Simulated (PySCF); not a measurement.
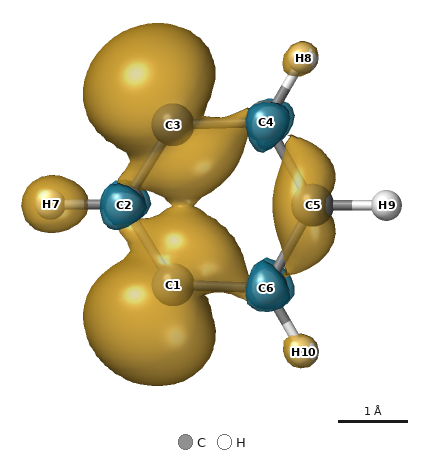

C6H4, triplet, SMILES `[c]1c[c]ccc1`. Spin density ρα − ρβ at ±0.03 e/Å³ (yellow: excess α, teal: excess β).

Method: B3LYP/def2-SVP; geometry: GFN2-xTB; program: PySCF. No frequency check shows the geometry to be a minimum. The stability of the open-shell solution wasn't checked. GFN2-xTB doesn't know the spin state, so this open-shell geometry is rough.

Input

```python
import numpy as np
from pyscf import gto, scf, dft
from pyscf.scf import atom_ks, atom_hf
from scipy.linalg import block_diag

def solve(mol, dm0=None, hcore=None):
    mf = (dft.UKS if mol.spin else dft.RKS)(mol, xc='b3lyp')
    mf.grids.level = 3
    mf = mf.density_fit(auxbasis='def2-universal-jkfit')
    mf.conv_tol, mf.max_cycle = 1e-8, 80
    if hcore is not None:
        mf.get_hcore = lambda *args: hcore
    mf.kernel(dm0)
    if not mf.converged:
        mf = mf.newton().run(mf.mo_coeff, mf.mo_occ, max_cycle=30)
    assert mf.converged, 'SCF not converged'
    return mf

mol = gto.M(atom='''
C      0.73474     1.17225     0.00000
C      1.45272     0.00319     0.00000
C      0.74077    -1.16843     0.00000
C     -0.62458    -1.21692     0.00000
C     -1.30734    -0.00285     0.00000
C     -0.63085     1.21369     0.00000
H      2.53406     0.00543     0.00000
H     -1.16375    -2.15193     0.00000
H     -2.38824    -0.00500     0.00000
H     -1.17483     2.14591     0.00000
''', basis='def2-svp', charge=0, spin=2, verbose=4)
mf = solve(mol)
mf.analyze()
# spherically averaged free atoms, for the promolecule
atm = atom_ks.get_atm_nrks(mol, xc='b3lyp')
pro = block_diag(*[(atm[a[0]][2] * atm[a[0]][3]) @ atm[a[0]][2].T for a in mol._atom])
np.savez('result.npz', e=mf.e_tot, c=mf.mo_coeff, occ=mf.mo_occ, eps=mf.mo_energy, pro=pro, dip=mf.dip_moment(verbose=0), s2=mf.spin_square()[0])
```

Run with:

```sh
OMP_NUM_THREADS=1 python input.py
```

The run took 13 s on 1 thread of Intel(R) Xeon(R) Platinum 8488C (Sapphire Rapids) (shared host), peak memory 0.44 GiB.

Partitions, critical points and surface values were worked out afterwards from this run's density.

Q: How is the spin shared among the atoms?

A: Hirshfeld spin populations: C1 and C3 +0.84, C2 +0.10 and C5 +0.08. ⟨S²⟩ = 2.02, against 2.00 for a pure state. The picture also shows regions of β spin from spin polarisation; the Hirshfeld sums, whose atoms overlap, net them against the α spin of neighbours.
